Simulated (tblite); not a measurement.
## C$_{3}$H$_{12}$O$_{3}$SSi$_{2}$: geometry relaxation

- system: C$_{3}$H$_{12}$O$_{3}$SSi$_{2}$, SMILES C[SiH2]O[SiH2]CS(C)(=O)=O
- method: GFN2-xTB geometry optimisation, gas phase (tblite 0.8.0)

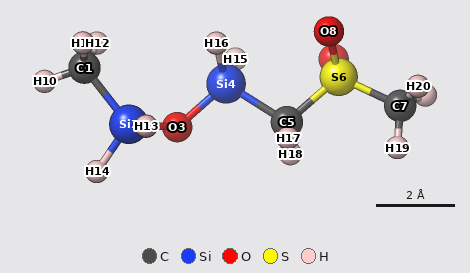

Figure 1. The structure as given in the input (ball-and-stick view, seen at a tilt; atoms are numbered from 1 in the order of the input).

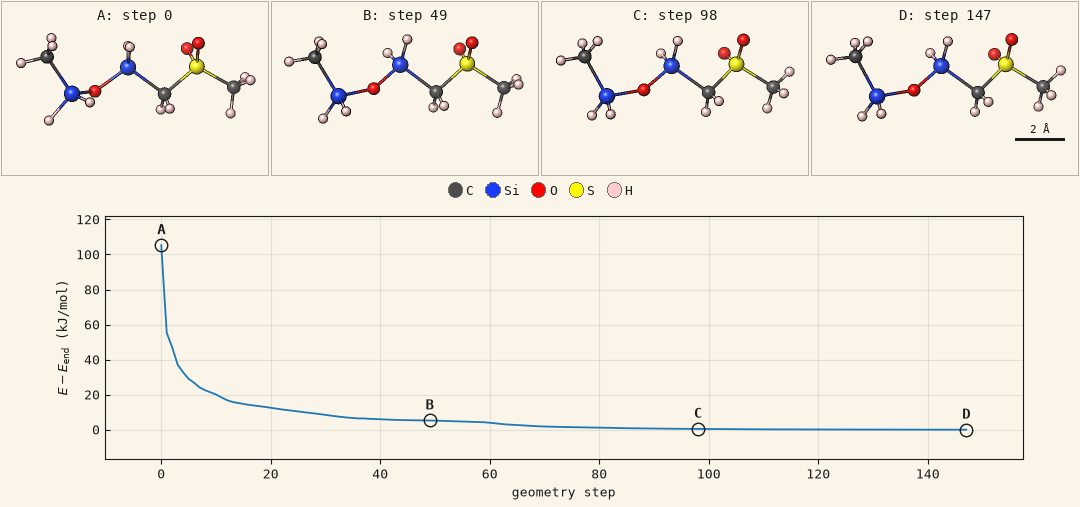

Figure 2. Frames of the relaxation (ball-and-stick view, seen at a tilt) above the curves, on which the letters mark them (steps are counted from 0).

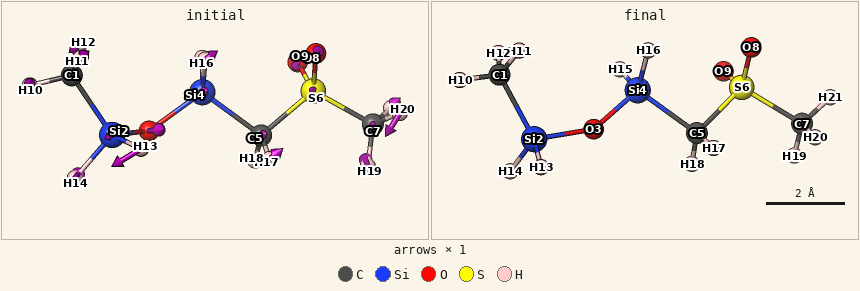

Figure 3. Before (left) and after (right) the relaxation, at one scale (ball-and-stick view, seen at a tilt). The pink arrows give the displacements, at true length. The largest move after the best rigid fit is that of O3, 0.99 Å. Largest moves by element: O 0.99 Å, H 0.91 Å, Si 0.27 Å, C 0.25 Å, S 0.16 Å. Among the contacts that change: S6–O8 1.518 → 1.437 Å, O3–Si4 1.695 → 1.616 Å, S6–O9 1.498 → 1.437 Å, Si2–O3 1.692 → 1.633 Å. Among the angles that change: Si2–O3–Si4 115.7° → 149.9°, O3–Si2–H13 114.9° → 103.9°, O8–S6–O9 109.4° → 117.3°. After 147 geometry steps the energy has fallen by 105.3 kJ/mol. The largest force component goes from 4.4 to 0.007 eV/Å. (Atoms are counted from 1 in the order of the input.)

The input that produced these results follows, with the program's output.

## Input file
```
{"job": {"kind": "relax", "xc": "GFN2-xTB", "basis": "xTB"}, "charge": 0, "multiplicity": 1}
C     -4.056500     0.421100     0.049600
Si    -2.839100    -0.975600     0.307100
O     -1.509000    -0.898800    -0.736100
Si    -0.348800     0.279300    -0.363300
C      1.249600    -0.626300     0.060000
S      2.519400     0.636100    -0.049000
C      4.124800    -0.022000     0.307000
O      2.119000     1.728700     0.926200
O      2.465100     1.173500    -1.446700
H     -5.038900     0.016400    -0.264100
H     -4.207400     0.997500     0.975300
H     -3.718300     1.123000    -0.732000
H     -2.498200    -1.082700     1.743500
H     -3.562400    -2.226400    -0.032900
H     -0.052800     1.011000    -1.616600
H     -0.741900     1.246700     0.662100
H      1.229300    -1.093800     1.053200
H      1.451600    -1.383200    -0.739700
H      4.112200    -1.107400     0.408800
H      4.476900     0.452100     1.273300
H      4.816500     0.347900    -0.476900
```

The first line tells a small driver script what to run in tblite; the rest is the geometry in Å.

Command:
```bash
OMP_NUM_THREADS=1 python <driver script> task.json out
```

## Log
```
step      E/eV     max force
  0    -857.13938    5.471
  1    -857.65771    1.602
  2    -857.74345    1.182
  3    -857.84644    0.573
  4    -857.89137    0.520
  5    -857.92995    0.379
  6    -857.95298    0.439
  7    -857.98068    0.379
  8    -857.99693    0.421
  9    -858.00948    0.286
 10    -858.02210    0.315
 11    -858.03989    0.386
 12    -858.05563    0.340
 13    -858.06646    0.185
 14    -858.07259    0.179
 15    -858.07826    0.164
 16    -858.08367    0.209
 17    -858.08784    0.162
 18    -858.09164    0.128
 19    -858.09603    0.186
 20    -858.10108    0.227
 21    -858.10619    0.175
 22    -858.11067    0.151
 23    -858.11474    0.214
 24    -858.11901    0.218
 25    -858.12320    0.164
 26    -858.12700    0.124
 27    -858.13060    0.135
 28    -858.13431    0.162
 29    -858.13855    0.187
 30    -858.14320    0.162
 31    -858.14770    0.131
 32    -858.15184    0.151
 33    -858.15565    0.152
 34    -858.15883    0.108
 35    -858.16154    0.088
 36    -858.16378    0.104
 37    -858.16401    0.202
 38    -858.16633    0.100
 39    -858.16718    0.065
 40    -858.16884    0.077
 41    -858.17001    0.103
 42    -858.17173    0.099
 43    -858.17290    0.067
 44    -858.17366    0.048
 45    -858.17416    0.049
 46    -858.17456    0.040
 47    -858.17492    0.038
 48    -858.17537    0.044
 49    -858.17598    0.058
 50    -858.17681    0.068
 51    -858.17782    0.074
 52    -858.17887    0.074
 53    -858.17989    0.074
 54    -858.18086    0.078
 55    -858.18161    0.081
 56    -858.18243    0.067
 57    -858.18332    0.062
 58    -858.18490    0.136
 59    -858.18653    0.180
 60    -858.18936    0.204
 61    -858.19272    0.166
 62    -858.19645    0.136
 63    -858.19941    0.116
 64    -858.20101    0.136
 65    -858.20258    0.159
 66    -858.20484    0.117
 67    -858.20710    0.092
 68    -858.20902    0.096
 69    -858.21069    0.085
 70    -858.21176    0.067
 71    -858.21262    0.059
 72    -858.21360    0.059
 73    -858.21455    0.053
 74    -858.21518    0.078
 75    -858.21563    0.061
 76    -858.21614    0.052
 77    -858.21708    0.062
 78    -858.21766    0.055
 79    -858.21818    0.044
 80    -858.21848    0.043
 81    -858.21890    0.045
 82    -858.21954    0.062
 83    -858.22042    0.071
 84    -858.22128    0.051
 85    -858.22188    0.048
 86    -858.22229    0.039
 87    -858.22268    0.044
 88    -858.22317    0.052
 89    -858.22375    0.062
 90    -858.22426    0.062
 91    -858.22457    0.038
 92    -858.22474    0.040
 93    -858.22488    0.030
 94    -858.22506    0.033
 95    -858.22530    0.033
 96    -858.22553    0.034
 97    -858.22569    0.032
 98    -858.22589    0.026
 99    -858.22614    0.030
100    -858.22641    0.029
101    -858.22659    0.027
102    -858.22672    0.025
103    -858.22685    0.025
104    -858.22706    0.032
105    -858.22733    0.041
106    -858.22760    0.043
107    -858.22782    0.039
108    -858.22800    0.031
109    -858.22820    0.029
110    -858.22839    0.029
111    -858.22854    0.030
112    -858.22866    0.026
113    -858.22880    0.024
114    -858.22895    0.028
115    -858.22906    0.019
116    -858.22911    0.019
117    -858.22915    0.023
118    -858.22921    0.025
119    -858.22930    0.023
120    -858.22940    0.023
121    -858.22947    0.014
122    -858.22951    0.012
123    -858.22953    0.015
124    -858.22956    0.012
125    -858.22961    0.016
126    -858.22966    0.015
127    -858.22972    0.017
128    -858.22978    0.015
129    -858.22985    0.021
130    -858.22993    0.020
131    -858.22998    0.015
132    -858.23001    0.013
133    -858.23003    0.015
134    -858.23006    0.016
135    -858.23011    0.018
136    -858.23017    0.016
137    -858.23022    0.016
138    -858.23027    0.015
139    -858.23032    0.017
140    -858.23038    0.019
141    -858.23042    0.017
142    -858.23046    0.017
143    -858.23049    0.020
144    -858.23052    0.021
145    -858.23055    0.019
146    -858.23057    0.014
147    -858.23059    0.009
```

## Trajectory as extended XYZ (Å, eV, eV/Å), 5 of the 148 frames kept, from step=0 to step=147
```
21
Properties=species:S:1:pos:R:3:forces:R:3 step=0 energy=-857.13938
C    -4.0565    0.4211    0.0496   -0.5300   0.7300  -0.2800
Si   -2.8391   -0.9756    0.3071    0.2230  -1.0990  -0.4750
O    -1.5090   -0.8988   -0.7361    0.0270   1.2880   1.8010
Si   -0.3488    0.2793   -0.3633   -0.2690  -0.0080  -1.2810
C     1.2496   -0.6263    0.0600    0.2600  -1.0960  -0.2470
S     2.5194    0.6361   -0.0490   -3.1580   4.3570  -0.9860
C     4.1248   -0.0220    0.3070    1.7330   0.6350   1.0370
O     2.1190    1.7287    0.9262    1.2700  -2.7770  -1.5480
O     2.4651    1.1735   -1.4467    0.6350  -1.5330   2.3370
H    -5.0389    0.0164   -0.2641    0.5780   0.3730   0.2340
H    -4.2074    0.9975    0.9753   -0.0240  -0.2090  -0.4710
H    -3.7183    1.1230   -0.7320   -0.2090  -0.3030   0.3840
H    -2.4982   -1.0827    1.7435    0.2000   0.0780  -0.3000
H    -3.5624   -2.2264   -0.0329    0.4680   0.1560  -0.1260
H    -0.0528    1.0110   -1.6166   -0.4080  -0.3220   0.2520
H    -0.7419    1.2467    0.6621    0.0040  -0.2540   0.0720
H     1.2293   -1.0938    1.0532    0.2940   0.2050  -0.4280
H     1.4516   -1.3832   -0.7397    0.0170   0.5940   0.8390
H     4.1122   -1.1074    0.4088   -0.0300   0.3320  -0.2030
H     4.4769    0.4521    1.2733   -0.5260  -0.6280  -0.9810
H     4.8165    0.3479   -0.4769   -0.5540  -0.5190   0.3710
21
Properties=species:S:1:pos:R:3:forces:R:3 step=37 energy=-858.16401
C    -4.1362    0.3965    0.0410   -0.0040   0.0210  -0.0160
Si   -2.9995   -1.0794    0.3975   -0.1300   0.1530   0.0220
O    -1.4628   -0.6537    0.0664    0.0990  -0.0710  -0.0450
Si   -0.2861    0.3818   -0.3105    0.0670   0.1730   0.0080
C     1.3186   -0.5623    0.0150   -0.0210   0.0400   0.0200
S     2.5198    0.7430   -0.1163    0.0570  -0.0210  -0.0140
C     4.1168   -0.0466    0.3079   -0.0120   0.0220  -0.0020
O     2.2489    1.7445    0.8807    0.0340  -0.0710  -0.0620
O     2.5807    1.1766   -1.4865   -0.0360  -0.0170   0.0490
H    -5.1443    0.0922   -0.2239    0.0120  -0.0160   0.0270
H    -4.2125    1.0579    0.9002    0.0030  -0.0180   0.0050
H    -3.7393    0.9872   -0.7803   -0.0050  -0.0130  -0.0360
H    -2.9917   -1.4310    1.8129   -0.0160  -0.0500   0.0970
H    -3.2575   -2.2280   -0.4603   -0.0070  -0.0740  -0.0930
H    -0.3513    0.7319   -1.7275   -0.0530  -0.0480  -0.0370
H    -0.4172    1.5519    0.5510   -0.0090  -0.0360   0.0180
H     1.3933   -0.9789    1.0106    0.0150  -0.0140   0.0280
H     1.5760   -1.2996   -0.7348   -0.0320  -0.0080   0.0140
H     3.9936   -1.1223    0.3010   -0.0170   0.0140  -0.0230
H     4.3908    0.3028    1.2930    0.0480   0.0000   0.0420
H     4.8510    0.2524   -0.4280    0.0090   0.0340  -0.0040
21
Properties=species:S:1:pos:R:3:forces:R:3 step=74 energy=-858.21518
C    -4.1472    0.4125   -0.0185    0.0060  -0.0310   0.0110
Si   -3.0207   -1.0778    0.2867    0.0190   0.0190   0.0000
O    -1.4594   -0.6020    0.3145   -0.0090  -0.0120   0.0010
Si   -0.2739    0.4015   -0.1310   -0.0100  -0.0090  -0.0060
C     1.3138   -0.5412    0.2877    0.0150   0.0100  -0.0040
S     2.5187    0.6945   -0.1386    0.0180   0.0170  -0.0070
C     4.1616   -0.0354    0.1714   -0.0260   0.0090   0.0390
O     2.3644    1.8092    0.7560    0.0210   0.0240  -0.0180
O     2.4203    0.9588   -1.5476   -0.0180   0.0200  -0.0340
H    -5.1940    0.1407    0.0633   -0.0450  -0.0080  -0.0300
H    -3.9604    1.2054    0.7003    0.0370   0.0080  -0.0050
H    -3.9856    0.8227   -1.0114   -0.0070   0.0310   0.0020
H    -3.2202   -1.6738    1.6061    0.0070  -0.0040   0.0270
H    -3.1094   -2.0630   -0.7913   -0.0230  -0.0070  -0.0080
H    -0.3497    0.6199   -1.5736   -0.0120   0.0040   0.0120
H    -0.3977    1.6263    0.6536   -0.0040  -0.0360   0.0000
H     1.4388   -0.7912    1.3325    0.0050   0.0270   0.0320
H     1.4898   -1.4085   -0.3343    0.0170  -0.0160  -0.0280
H     4.1677   -1.0569   -0.1820   -0.0050  -0.0240  -0.0530
H     4.3480    0.0150    1.2340    0.0180  -0.0140   0.0750
H     4.8863    0.5603   -0.3689   -0.0030  -0.0070  -0.0060
21
Properties=species:S:1:pos:R:3:forces:R:3 step=110 energy=-858.22839
C    -4.1088    0.4154   -0.0214    0.0030   0.0080   0.0090
Si   -3.0308   -1.1109    0.2815    0.0060   0.0120  -0.0050
O    -1.4533   -0.6894    0.2210    0.0050   0.0010   0.0010
Si   -0.2957    0.3845   -0.1274   -0.0020  -0.0050   0.0040
C     1.3175   -0.5004    0.3096    0.0050  -0.0030   0.0130
S     2.5227    0.7126   -0.1811   -0.0100  -0.0110   0.0020
C     4.1433   -0.0430    0.1715    0.0080   0.0110  -0.0200
O     2.3815    1.8696    0.6604   -0.0140  -0.0040  -0.0170
O     2.4331    0.9138   -1.6015   -0.0090   0.0000   0.0050
H    -5.1680    0.1892    0.0506    0.0040  -0.0130  -0.0100
H    -3.8888    1.1938    0.7051    0.0030   0.0010  -0.0150
H    -3.9238    0.8306   -1.0087   -0.0050   0.0100   0.0060
H    -3.2037   -1.6536    1.6288    0.0090  -0.0060   0.0060
H    -3.1936   -2.1244   -0.7613   -0.0050   0.0030   0.0040
H    -0.3576    0.6855   -1.5536   -0.0040  -0.0010  -0.0020
H    -0.4724    1.5540    0.7287   -0.0020   0.0100   0.0000
H     1.4536   -0.6782    1.3684    0.0030  -0.0080   0.0170
H     1.5005   -1.4058   -0.2544    0.0140   0.0120  -0.0230
H     4.1913   -0.9918   -0.3467    0.0080  -0.0030   0.0110
H     4.2378   -0.1630    1.2424   -0.0060  -0.0150   0.0040
H     4.9063    0.6283   -0.2029   -0.0090   0.0010   0.0080
21
Properties=species:S:1:pos:R:3:forces:R:3 step=147 energy=-858.23059
C    -4.0999    0.4283   -0.0198    0.0020  -0.0050   0.0020
Si   -3.0317   -1.1002    0.3054    0.0050   0.0030   0.0070
O    -1.4499   -0.6987    0.2375    0.0030   0.0020   0.0010
Si   -0.2930    0.3701   -0.1258    0.0030  -0.0020   0.0010
C     1.3221   -0.5262    0.2803   -0.0030  -0.0010  -0.0010
S     2.5140    0.7011   -0.2036   -0.0030   0.0010   0.0000
C     4.1389   -0.0241    0.1896   -0.0030   0.0070  -0.0010
O     2.3391    1.8673    0.6184    0.0000  -0.0020   0.0030
O     2.4440    0.8826   -1.6276   -0.0030  -0.0030  -0.0010
H    -5.1592    0.1929    0.0088   -0.0040   0.0040  -0.0020
H    -3.9129    1.2003    0.7218    0.0020   0.0010   0.0010
H    -3.8810    0.8568   -0.9943    0.0010  -0.0030  -0.0020
H    -3.2026   -1.6241    1.6608   -0.0020   0.0000  -0.0020
H    -3.2053   -2.1269   -0.7221   -0.0070  -0.0030  -0.0040
H    -0.3711    0.6744   -1.5508   -0.0010   0.0010  -0.0060
H    -0.4566    1.5400    0.7319   -0.0010   0.0020   0.0040
H     1.4699   -0.7300    1.3332   -0.0020   0.0000  -0.0040
H     1.5050   -1.4137   -0.3118    0.0010   0.0010   0.0030
H     4.2448   -0.9416   -0.3741    0.0020  -0.0010   0.0030
H     4.1794   -0.2016    1.2563    0.0070  -0.0020  -0.0040
H     4.8971    0.6903   -0.1052    0.0030   0.0000   0.0040
```

## Summary

```json
{"quantity": "outcome", "value": "converged"}
{"quantity": "total energy", "value": "−858.2306 eV"}
{"quantity": "hardware", "value": "1 CPU thread, shared host"}
{"quantity": "wall time", "value": "2.7 s"}
{"quantity": "peak memory", "value": "0.18 GiB"}
```

Hardware: one thread of Arm Neoverse N1. The machine was shared with other jobs.
